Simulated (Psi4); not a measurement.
**BClF$_{2}$ (charge +1): single-point calculation**

The run: single-point calculation of BClF$_{2}$, charge +1, multiplicity 2. Method and program: B3LYP/6-31G*, UKS (Psi4 1.11).

The geometry is that of the parent species in another charge or spin state. The geometry comes from this level: PBE0-D4/def2-TZVP.

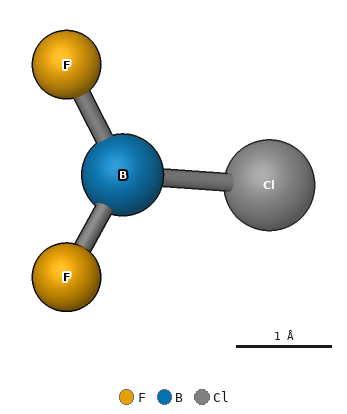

Figure 1. The input geometry (ball-and-stick view, seen at a tilt).

The input (calc.in):
```
memory 1600 MB

molecule {
  1 2
  F     -0.173700    -1.254300    -0.546300
  B     -0.067100    -0.041300    -0.062000
  F     -1.011600     0.830100    -0.317700
  Cl     1.307900     0.405300     0.905700
  symmetry c1
}

set basis 6-31G*
set reference uks
set puream true
set e_convergence 1e-09
set d_convergence 1e-08
set scf_type pk
set dft_radial_points 99
set dft_spherical_points 590
set maxiter 100

e, wfn = energy("b3lyp", return_wfn=True)
oeprop(wfn, "DIPOLE", "MULLIKEN_CHARGES", "QUADRUPOLE")
print_variables()
```

Hardware: 1 thread of Intel Xeon @ 2.50GHz (Skylake/Cascade Lake), 160 GiB of memory available, shared host.

Launched with:
```bash
psi4 -n 1 calc.in calc.out
```

Log:
```
Psi4 1.11 release

   => Loading Basis Set <=

    Name: 6-31G*
    Role: ORBITAL
    Keyword: BASIS

         ---------------------------------------------------------
                                   SCF
                              UKS Reference
                        1 Threads,   1525 MiB Core
         ---------------------------------------------------------

  ==> Geometry <==

    Molecular point group: c1
    Full point group: C1

    Geometry (in Angstrom), charge = 1, multiplicity = 2:

       Center              X                  Y                   Z               Mass
    ------------   -----------------  -----------------  -----------------  -----------------
         F           -0.441377764839    -1.321689954871    -0.719852828738    18.998403162730
         B           -0.334777764839    -0.108689954871    -0.235552828738    11.009305360000
         F           -1.279277764839     0.762710045129    -0.491252828738    18.998403162730
         CL           1.040222235161     0.337910045129     0.732147171262    34.968852682000

  Running in c1 symmetry.

  Rotational constants: A =      0.34803  B =      0.15670  C =      0.10805 [cm^-1]
  Rotational constants: A =  10433.74377  B =   4697.87926  C =   3239.33978 [MHz]
  Nuclear repulsion =  142.136300753478139

  Charge       = 1
  Multiplicity = 2
  Electrons    = 39
  Nalpha       = 20
  Nbeta        = 19

  ==> Algorithm <==

  SCF Algorithm Type is PK.
  DIIS enabled.
  MOM disabled.
  Fractional occupation disabled.
  Guess Type is SAD.
  Energy threshold   = 1.00e-09
  Density threshold  = 1.00e-08
  Integral threshold = 1.00e-12

  ==> Primary Basis <==

  Basis Set: 6-31G*
    Blend: 6-31G*
    Number of shells: 26
    Number of basis functions: 60
    Number of Cartesian functions: 64
    Spherical Harmonics?: true
    Max angular momentum: 2

  ==> DFT Potential <==

   => LibXC <=

    Version 7.1.2

   => Composite Functional: B3LYP <=

    B3LYP Hyb-GGA Exchange-Correlation Functional

    Deriv               =              1
    GGA                 =           TRUE
    Meta                =          FALSE

    Exchange Hybrid     =           TRUE
    MP2 Hybrid          =          FALSE

   => Exchange Functionals <=

    0.0800   Slater exchange
    0.7200         Becke 88

   => Exact (HF) Exchange <=

    0.2000               HF

   => Correlation Functionals <=

    0.1900   Vosko, Wilk & Nusair (VWN5_RPA)
    0.8100   Lee, Yang & Parr

   => LibXC Density Thresholds  <==

    XC_HYB_GGA_XC_B3LYP:  1.00E-15

   => Molecular Quadrature <=

    Radial Scheme          =       TREUTLER
    Pruning Scheme         =           NONE
    Nuclear Scheme         =       TREUTLER

    Blocking Scheme        =         OCTREE
    BS radius alpha        =              1
    Pruning alpha          =              1
    Radial Points          =             99
    Spherical Points       =            590
    Total Points           =         219513
    Total Blocks           =           1664
    Max Points             =            256
    Max Functions          =             58
    Weights Tolerance      =       1.00E-15

  ==> Integral Setup <==

  Using in-core PK algorithm.
   Calculation information:
      Number of atoms:                   4
      Number of AO shells:              26
      Number of primitives:             72
      Number of atomic orbitals:        64
      Number of basis functions:        60

      Integral cutoff                 1.00e-12
      Number of threads:                 1

  Performing in-core PK
  Using 3350730 doubles for integral storage.
  We computed 56957 shell quartets total.
  Whereas there are 61776 unique shell quartets.

  ==> DiskJK: Disk-Based J/K Matrices <==

    J tasked:                  Yes
    K tasked:                  Yes
    wK tasked:                  No
    Memory [MiB]:              817
    Schwarz Cutoff:          1E-12

  Cached 100.0% of DFT collocation blocks in 0.319 [GiB].

  Minimum eigenvalue in the overlap matrix is 1.1930095938E-02.
  Reciprocal condition number of the overlap matrix is 3.2332494781E-03.
    Using symmetric orthogonalization.

  ==> Pre-Iterations <==

  SCF Guess: Superposition of Atomic Densities via on-the-fly atomic UHF (no occupation information).

   -------------------------
    Irrep   Nso     Nmo
   -------------------------
     A         60      60
   -------------------------
    Total      60      60
   -------------------------

  ==> Iterations <==

                        Total Energy        Delta E     RMS |[F,P]|

   @UKS iter SAD:  -684.59055605767117   -6.84591e+02   0.00000e+00
   @UKS iter   1:  -684.33772169482506    2.52834e-01   7.48248e-03 ADIIS/DIIS
   @UKS iter   2:  -683.76400809421386    5.73714e-01   2.01478e-02 ADIIS/DIIS
   @UKS iter   3:  -684.41517566413847   -6.51168e-01   1.06428e-03 ADIIS/DIIS
   @UKS iter   4:  -684.41746505341519   -2.28939e-03   5.75149e-04 ADIIS/DIIS
   @UKS iter   5:  -684.41820227816856   -7.37225e-04   7.43862e-05 DIIS
   @UKS iter   6:  -684.41821462430471   -1.23461e-05   3.25558e-05 DIIS
   @UKS iter   7:  -684.41821588379423   -1.25949e-06   2.69987e-05 DIIS
   @UKS iter   8:  -684.41821664570773   -7.61913e-07   1.41656e-05 DIIS
   @UKS iter   9:  -684.41821694104465   -2.95337e-07   5.79317e-06 DIIS
   @UKS iter  10:  -684.41821700560217   -6.45575e-08   6.57813e-07 DIIS
   @UKS iter  11:  -684.41821700646778   -8.65612e-10   1.10946e-07 DIIS
   @UKS iter  12:  -684.41821700649632   -2.85354e-11   2.45913e-08 DIIS
   @UKS iter  13:  -684.41821700649825   -1.93268e-12   3.36013e-09 DIIS
  Energy and wave function converged.

  ==> Post-Iterations <==

   Electrons on quadrature grid:
      Nalpha   =   19.9999998121 ; deviation = -1.879e-07
      Nbeta    =   18.9999997984 ; deviation = -2.016e-07
      Ntotal   =   38.9999996105 ; deviation = -3.895e-07

   @Spin Contamination Metric:   2.662156852E-03
   @S^2 Expected:                7.500000000E-01
   @S^2 Observed:                7.526621569E-01
   @S   Expected:                5.000000000E-01
   @S   Observed:                5.000000000E-01

    Orbital Energies [Eh]
    ---------------------

    Alpha Occupied:

       1A   -101.947185     2A    -24.998359     3A    -24.998339
       4A     -9.876374     5A     -7.646294     6A     -7.632060
       7A     -7.625416     8A     -7.189332     9A     -1.517972
      10A     -1.490563    11A     -1.237578    12A     -0.859439
      13A     -0.816720    14A     -0.816524    15A     -0.768657
      16A     -0.740419    17A     -0.713105    18A     -0.701420
      19A     -0.694089    20A     -0.689336

    Alpha Virtual:

      21A     -0.265661    22A     -0.213859    23A     -0.070895
      24A     -0.058134    25A      0.056115    26A      0.121471
      27A      0.130372    28A      0.153062    29A      0.191181
      30A      0.244025    31A      0.259622    32A      0.396642
      33A      0.436689    34A      0.442616    35A      0.444950
      36A      0.518372    37A      0.710634    38A      0.858169
      39A      0.905272    40A      0.939414    41A      1.030744
      42A      1.037606    43A      1.074208    44A      1.115272
      45A      1.134322    46A      1.303320    47A      1.350069
      48A      1.404417    49A      1.563274    50A      1.589336
      51A      1.646659    52A      1.670716    53A      1.678078
      54A      1.710232    55A      2.017633    56A      2.025133
      57A      2.160203    58A      2.535798    59A      2.772514
      60A      3.029454

    Beta Occupied:

       1A   -101.940556     2A    -24.995348     3A    -24.995324
       4A     -9.870089     5A     -7.628232     6A     -7.625534
       7A     -7.621571     8A     -7.189854     9A     -1.511311
      10A     -1.483320    11A     -1.195331    12A     -0.851810
      13A     -0.806413    14A     -0.804972    15A     -0.765317
      16A     -0.698297    17A     -0.693550    18A     -0.684142
      19A     -0.680197

    Beta Virtual:

      20A     -0.582621    21A     -0.265212    22A     -0.203307
      23A     -0.057331    24A     -0.053885    25A      0.064603
      26A      0.123049    27A      0.158662    28A      0.158830
      29A      0.194808    30A      0.246575    31A      0.264754
      32A      0.401300    33A      0.442686    34A      0.497614
      35A      0.503407    36A      0.560189    37A      0.726477
      38A      0.859028    39A      0.906941    40A      0.944914
      41A      1.031756    42A      1.038123    43A      1.081041
      44A      1.116415    45A      1.140267    46A      1.304275
      47A      1.356895    48A      1.408242    49A      1.567180
      50A      1.593423    51A      1.649663    52A      1.674615
      53A      1.680764    54A      1.713947    55A      2.023126
      56A      2.025651    57A      2.160533    58A      2.539088
      59A      2.774420    60A      3.030975

    Final Occupation by Irrep:
              A
    DOCC [    19 ]
    SOCC [     1 ]
    NA   [    20 ]
    NB   [    19 ]

  @UKS Final Energy:  -684.41821700649825

   => Energetics <=

    Nuclear Repulsion Energy =            142.1363007534781389
    One-Electron Energy =               -1217.6080561179574033
    Two-Electron Energy =                 433.7799512036897340
    DFT Exchange-Correlation Energy =     -42.7264128457086869
    Empirical Dispersion Energy =           0.0000000000000000
    VV10 Nonlocal Energy =                  0.0000000000000000
    Total Energy =                       -684.4182170064982529

  UHF NO Occupations:
  HONO-2 :   18  A 1.9996178
  HONO-1 :   19  A 1.9992735
  HONO-0 :   20  A 1.0000000
  LUNO+0 :   21  A 0.0007265
  LUNO+1 :   22  A 0.0003822
  LUNO+2 :   23  A 0.0000907
  LUNO+3 :   24  A 0.0000752

Computation Completed

Properties will be evaluated at   0.000000,   0.000000,   0.000000 [a0]

Properties computed using the SCF density matrix

 Multipole Moments:

 ------------------------------------------------------------------------------------
     Multipole            Electronic (a.u.)      Nuclear  (a.u.)        Total (a.u.)
 ------------------------------------------------------------------------------------

 L = 1.  Multiply by 2.5417464519 to convert [e a0] to [Debye]
 Dipole X            :         -0.0097443            0.9901965            0.9804521
 Dipole Y            :         -0.0029778            0.3216348            0.3186570
 Dipole Z            :         -0.0066720            0.6969061            0.6902342
 Magnitude           :                                                    1.2406659

 ------------------------------------------------------------------------------------

	total time  =         12 seconds =       0.20 minutes

Properties will be evaluated at   0.000000,   0.000000,   0.000000 [a0]
OEProp: No title given, name of density matrix used for the following properties is 'SCF alpha density'

 Multipole Moments:

 ------------------------------------------------------------------------------------
     Multipole            Electronic (a.u.)      Nuclear  (a.u.)        Total (a.u.)
 ------------------------------------------------------------------------------------

 L = 1.  Multiply by 2.5417464519 to convert [e a0] to [Debye]
 Dipole X            :         -0.0097443            0.9901965            0.9804521
 Dipole Y            :         -0.0029778            0.3216348            0.3186570
 Dipole Z            :         -0.0066720            0.6969061            0.6902342
 Magnitude           :                                                    1.2406659

 L = 2.  Multiply by 1.3450342976 to convert [e a0^2] to [Debye ang]
 Quadrupole XX       :       -141.4365005          126.5504427          -14.8860578
 Quadrupole XY       :         -8.5584698            9.3786166            0.8201468
 Quadrupole XZ       :        -76.2786477           78.0527638            1.7741162
 Quadrupole YY       :        -99.1264702           81.9827224          -17.1437477
 Quadrupole YZ       :        -33.4366598           34.0124578            0.5757980
 Quadrupole ZZ       :        -74.1008634           57.9432186          -16.1576448
 Traceless XX        :        -36.5485558           37.7249814            1.1764256
 Traceless YY        :          5.7614745           -6.8427388           -1.0812643
 Traceless ZZ        :         30.7870813          -30.8822426           -0.0951614

 ------------------------------------------------------------------------------------
  Mulliken Charges: (a.u.)
   Center  Symbol    Alpha    Beta     Spin     Total
       1     F     4.59412  4.50471  0.08941 -0.09882
       2     B     2.15935  2.20772 -0.04838  0.63293
       3     F     4.59398  4.50470  0.08928 -0.09869
       4    CL     8.65255  7.78287  0.86969  0.56458

   Total alpha = 20.00000, Total beta = 19.00000, Total charge =  1.00000

  Variable Map:
  ----------------------------------------------------------------------------
  "CURRENT ENERGY"              =>    -684.418217006498
  "CURRENT REFERENCE ENERGY"    =>    -684.418217006498
  "DD SOLVATION ENERGY"         =>       0.000000000000
  "DFT FUNCTIONAL TOTAL ENERGY" =>    -684.418217006498
  "DFT TOTAL ENERGY"            =>    -684.418217006498
  "DFT VV10 ENERGY"             =>       0.000000000000
  "DFT XC ENERGY"               =>     -42.726412845709
  "GRID ELECTRONS ALPHA"        =>      19.999999812078
  "GRID ELECTRONS BETA"         =>      18.999999798440
  "GRID ELECTRONS TOTAL"        =>      38.999999610519
  "NUCLEAR REPULSION ENERGY"    =>     142.136300753478
  "ONE-ELECTRON ENERGY"         =>   -1217.608056117957
  "PCM POLARIZATION ENERGY"     =>       0.000000000000
  "PE ENERGY"                   =>       0.000000000000
  "SCF ITERATION ENERGY"        =>    -684.418217006498
  "SCF ITERATIONS"              =>      13.000000000000
  "SCF TOTAL ENERGY"            =>    -684.418217006498
  "TWO-ELECTRON ENERGY"         =>     433.779951203690
  "XC GRID RADIAL POINTS"       =>      99.000000000000
  "XC GRID SPHERICAL POINTS"    =>     590.000000000000
  "XC GRID TOTAL POINTS"        =>  219513.000000000000

  Array Variable Map:
  ----------------------------------------------------------------------------
  "CURRENT DIPOLE"              =>       0.980452129058 ... 0.690234152136 1 by 3
  "DIPOLE"                      =>       0.980452129058 ... 0.690234152136 1 by 3
  "QUADRUPOLE"                  =>     -14.886057825062 ... -16.157644810466 1 by 6
  "SCF DIPOLE"                  =>       0.980452129058 ... 0.690234152136 1 by 3
  "SCF TOTAL ENERGIES"          =>    -684.590556057671 ... -684.418217006498 1 by 14

    Psi4 run time: 0:00:12.03
```

Summary:

| quantity | value |
| --- | --- |
| outcome | converged |
| total energy | −684.418217 hartree |
| basis functions | 60 |
| ⟨S²⟩ | 0.753 |
| wall time | 14 s |
| peak memory | 0.56 GiB |
